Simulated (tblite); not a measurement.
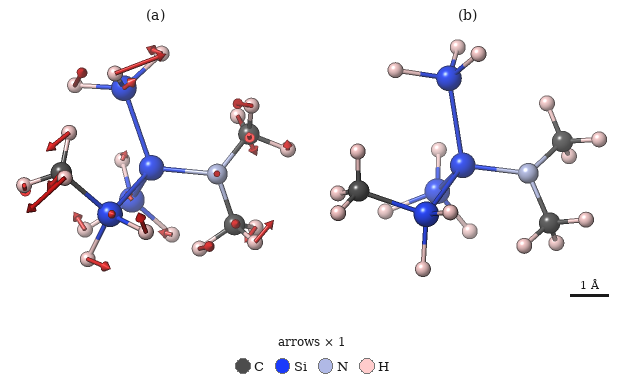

The structure of C3H17NSi4 before (left) and after (right) a relaxation, at one scale. The red arrows give the displacements, at their true length.

A ball-and-stick model, seen at a tilt.

Computed with tblite, GFN2-xTB geometry optimisation, gas phase. 

Summarise the run.

Answer. The atom that moves furthest after the best rigid fit is an H atom (1.54 Å). Largest moves by element: H 1.54 Å, C 0.69 Å, Si 0.54 Å, N 0.16 Å. Some distances before and after: Si–Si 2.232 → 2.363 Å, Si–Si 2.225 → 2.343 Å, C–Si 1.856 → 1.898 Å, N–Si 1.787 → 1.751 Å. Among the angles between lasting bonds that change: Si–N–C 110.5° → 120.7°, Si–Si–H 108.9° → 117.5°, Si–Si–N 113.4° → 104.8°. Among other motions, groups turn about C–Si by about 50°, C–N by about 45°, Si–Si by about 40°. The energy falls by 111.7 kJ/mol in 225 geometry steps.
